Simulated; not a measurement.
# CH3BiCl2O (SMILES C[O][Bi]([Cl])[Cl]): what the fields show

The calculation's input:

```
basis:
  gaussian: {orbitals: def2-TZVPD}
crystal:
  periodic: [false, false, false]
  atoms:
    - {symbol: C, position_ang: [0.990091, -0.015831, 0.837449]}
    - {symbol: Bi, position_ang: [-0.412538, -0.320568, -1.883065]}
    - {symbol: Cl, position_ang: [-2.302818, -1.110758, -0.464176]}
    - {symbol: Cl, position_ang: [-0.789332, 2.127221, -1.605466]}
    - {symbol: O, position_ang: [1.102042, -0.532227, -0.474544]}
    - {symbol: H, position_ang: [0.137530, -0.459239, 1.383622]}
    - {symbol: H, position_ang: [1.919211, -0.264450, 1.376994]}
    - {symbol: H, position_ang: [0.866316, 1.082546, 0.838846]}
hamiltonian: {xc: {name: PBE0}}
output: {forces: true, orbitals: {seedname: orbitals}}
```

Launched as:

```sh
dft run input.yaml --threads 2 --pin off --max-ram 4350MiB --events-out events.jsonl --progress --plain --runs-dir runs
```

Geometry: B3LYP-D3(BJ)/def2-SVP; core potentials replace the inner electrons of Bi.

Level of theory: isolated molecule in a Gaussian basis; Kohn-Sham density functional theory, functional PBE0.

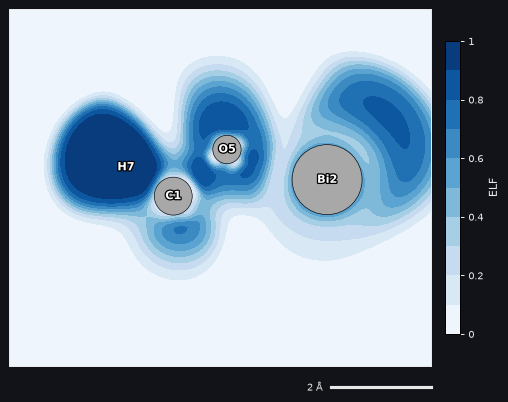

Figure 1. Electron localisation function on the plane of atoms O5, C1 and H7. Grey discs cover the atomic cores.

> What does the map show?

The plane passes through C, Bi, O and H nuclei.
C–O (1.41 Å): the ELF peaks at about 0.85 between the atoms: a shared but strongly polarised pair.
Bi–O (2.08 Å): the ELF peaks at about 0.85 in the valence shell of O, 0.5 Å from its nucleus, and drops to about 0.20 between the two atoms.
C–H (1.10 Å): the ELF climbs to about 1 towards the hydrogen, as it does in any bond to H: a covalent bond by its length.
The ELF also peaks beside O5, away from the bonds: lone-pair regions.

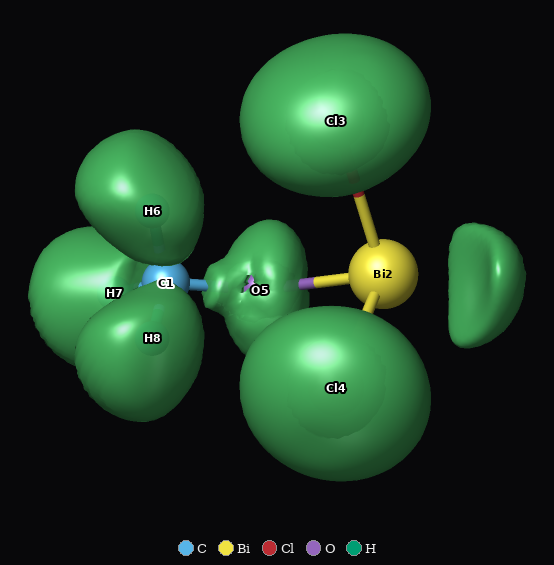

Figure 2. Isosurface of the ELF at 0.75 (green), seen at a tilt. Core shells and regions of very low density are left out.

> Describe the localisation domains.

At this value the surface marks out three regions around hydrogen nuclei, one region on O in which the atom's valence shell and bonds are merged, one lobe on Bi, pointing away from the bonds (lone pairs) and two regions wrapped around Cl (the valence shell of each).

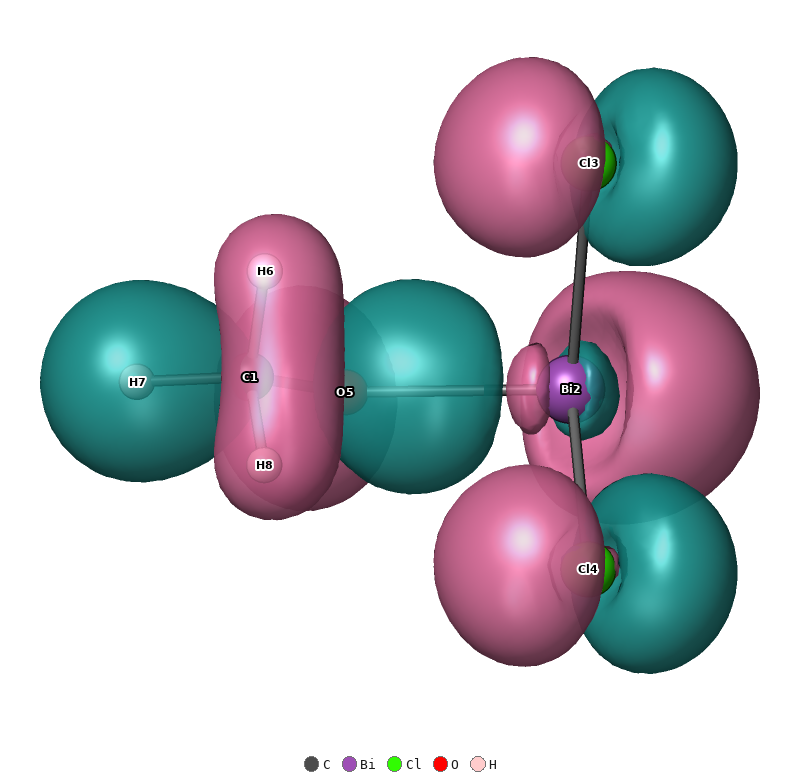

Figure 3. The HOMO−1 at ±0.08 Å⁻³ᐟ² (teal and pink are the two phases), seen across its widest extent.

> Where does this orbital lie, and at what energy?

Its weight (Hirshfeld) is mainly on O5 (about 35 %), Bi2 (about 15 %), Cl4 (about 15 %), Cl3 (about 15 %), C1 (about 10 %) and H7 (about 5 %). Its energy is −8.52 eV.

The run behind this (8 atoms in its input) took 6.9 s of wall time on 2 threads of Intel Xeon 6975P-C (Granite Rapids). The host was shared with other jobs. The program was a development build.
